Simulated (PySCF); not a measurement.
## NMR shielding calculation of C$_{4}$H$_{4}$F$_{2}$N$_{2}$O$_{2}$

- system: C$_{4}$H$_{4}$F$_{2}$N$_{2}$O$_{2}$, SMILES OCc1nc(C(F)F)no1
- method: GIAO PBE0/pcSseg-1 NMR shielding, non-relativistic, gas phase (PySCF 2.14.0)

The geometry comes from this level: GFN2-xTB. Figures and captions count atoms from 1; the log counts them from 0 in places.

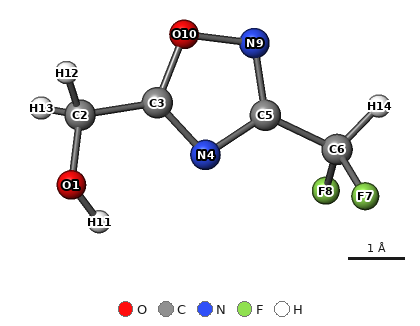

Fig. 1: The input geometry (ball-and-stick view, seen at a tilt; atoms are numbered from 1 in the order of the input).

**Input**
```
{"job": {"kind": "nmr", "xc": "PBE0", "basis": "pcSseg-1", "pop": true}, "charge": 0, "multiplicity": 1}
O      2.593087     0.320569    -1.273471
C      2.315152    -0.315080    -0.065709
C      0.891114    -0.173217     0.336248
N     -0.101920     0.094375    -0.460678
C     -1.171076     0.085714     0.376206
C     -2.580138     0.339610    -0.050922
F     -2.679275     1.506673    -0.720838
F     -3.005526    -0.629890    -0.892090
N     -0.852186    -0.177526     1.612168
O      0.489010    -0.347679     1.598671
H      1.851132     0.192774    -1.878919
H      2.960948     0.127612     0.698915
H      2.543369    -1.395055    -0.119925
H     -3.254369     0.370646     0.818177
```

The first line tells a small driver script what to run in PySCF; the rest is the geometry in Å.

Launch command:
```bash
OMP_NUM_THREADS=1 python <driver script> task.json out
```

**The program's output**
```
coarse grid: 13296 points
cycle   1  E = -613.4526844937  dE =  2.054e+00  |g| = 9.841e-01  |ddm| = 3.611e+00
cycle   2  E = -613.2641435285  dE =  1.885e-01  |g| = 1.457e+00  |ddm| = 1.569e+00
cycle   3  E = -613.6203506057  dE = -3.562e-01  |g| = 8.636e-02  |ddm| = 9.840e-01
cycle   4  E = -613.6211527748  dE = -8.022e-04  |g| = 5.348e-02  |ddm| = 8.067e-02
cycle   5  E = -613.6216685882  dE = -5.158e-04  |g| = 1.891e-02  |ddm| = 4.626e-02
cycle   6  E = -613.6217329855  dE = -6.440e-05  |g| = 6.905e-03  |ddm| = 1.758e-02
cycle   7  E = -613.6217428998  dE = -9.914e-06  |g| = 1.606e-03  |ddm| = 5.368e-03
final grid: 133928 points
cycle   8  E = -613.7115178453  dE = -4.217e-05  |g| = 1.211e-02  |ddm| = 2.878e-02
cycle   9  E = -613.7114779801  dE =  3.987e-05  |g| = 1.954e-02  |ddm| = 1.696e-02
cycle  10  E = -613.7115428563  dE = -6.488e-05  |g| = 2.201e-03  |ddm| = 1.070e-02
cycle  11  E = -613.7115437806  dE = -9.243e-07  |g| = 5.942e-04  |ddm| = 1.760e-03
cycle  12  E = -613.7115438441  dE = -6.351e-08  |g| = 2.023e-04  |ddm| = 5.546e-04
cycle  13  E = -613.7115438517  dE = -7.574e-09  |g| = 8.411e-05  |ddm| = 1.869e-04
cycle  14  E = -613.7115438530  dE = -1.367e-09  |g| = 1.850e-05  |ddm| = 6.593e-05
cycle  15  E = -613.7115438531  dE = -5.321e-11  |g| = 7.423e-06  |ddm| = 1.591e-05
```

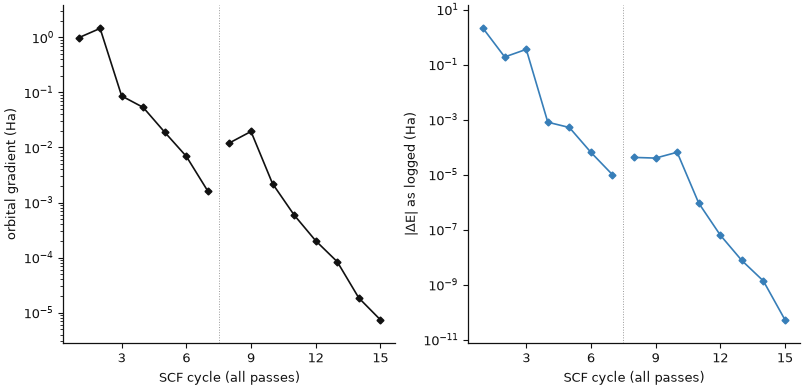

Fig. 2: Convergence of the self-consistent field: orbital gradient and size of the energy change against the SCF cycle. The dotted line marks the change from a coarse to the final integration grid. The first 7 cycles use a coarse grid, the final grid takes over at cycle 8, and the field converges after 15 cycles in all.

```
converged SCF energy = -613.7115438531

GIAO shielding tensors (ppm)
atom      isotropic    diamagn.    paramagn.     s11        s22        s33       span
  0 O      321.349     387.295     -65.946    273.658    299.638    390.752    117.095
  1 C      125.562     240.015    -114.454    104.586    112.698    159.402     54.816
  2 C       -3.812     264.092    -267.903    -72.996    -12.764     74.325    147.322
  3 N       -4.232     330.655    -334.888   -174.979    -62.993    225.275    400.255
  4 C       16.078     261.645    -245.567    -79.605     28.660     99.179    178.784
  5 C       72.527     228.430    -155.903     53.727     72.256     91.598     37.871
  6 F      310.654     470.277    -159.623    205.207    330.030    396.724    191.517
  7 F      305.405     469.899    -164.494    196.772    327.802    391.642    194.870
  8 N     -136.645     323.342    -459.987   -352.407   -117.425     59.897    412.304
  9 O      -67.393     402.771    -470.164   -208.119   -113.809    119.749    327.868
 10 H       29.697      32.545      -2.848     19.341     27.982     41.769     22.427
 11 H       26.384      26.428      -0.044     21.480     26.367     31.306      9.827
 12 H       26.340      26.834      -0.494     21.507     26.142     31.370      9.863
 13 H       24.543      24.446       0.097     22.248     22.900     28.480      6.232
```

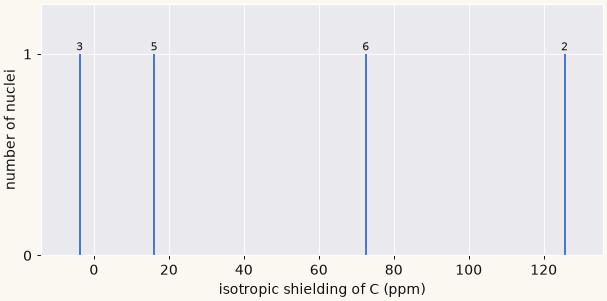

Fig. 3: Isotropic shieldings of the carbon nuclei in this fixed geometry, labelled by atom number; shielding grows to the right, so chemical shift grows to the left. The least shielded is C3 (−3.8 ppm), the most shielded C2 (125.6 ppm).

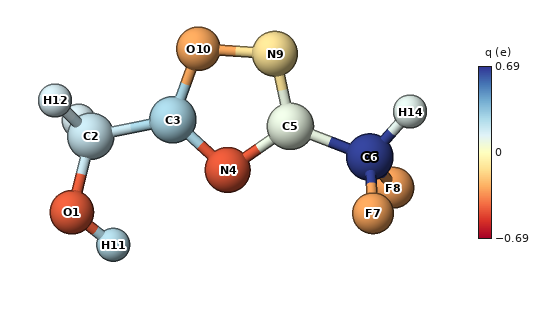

Fig. 4: Mulliken charges, as the colour of each atom (ball-and-stick view, seen on its broad side; atoms are numbered from 1 in the order of the input). By element: O −0.44 to −0.28, C +0.09 to +0.65, N −0.45 to −0.11, F −0.29 and H +0.12 to +0.24 e.

**Key numbers**

```json
{"quantity": "outcome", "value": "converged"}
{"quantity": "total energy", "value": "−613.711544 hartree"}
{"quantity": "HOMO", "value": "−8.64 eV"}
{"quantity": "LUMO", "value": "−1.43 eV"}
{"quantity": "dipole moment", "value": "1.77 D"}
{"quantity": "isotropic shielding, O", "value": "−67.4 to 321.3 ppm"}
{"quantity": "isotropic shielding, C", "value": "−3.8 to 125.6 ppm"}
{"quantity": "isotropic shielding, N", "value": "−136.6 to −4.2 ppm"}
{"quantity": "isotropic shielding, F", "value": "305.4 to 310.7 ppm"}
{"quantity": "isotropic shielding, H", "value": "24.5 to 29.7 ppm"}
{"quantity": "hardware", "value": "1 CPU thread, shared host"}
{"quantity": "wall time", "value": "22 s"}
{"quantity": "peak memory", "value": "0.9 GiB"}
```

**Notes**

Settings chosen away from the usual ones: PBE0/pcSseg-1.

Hardware used: one thread of Arm Neoverse V2. The machine was shared with other jobs.
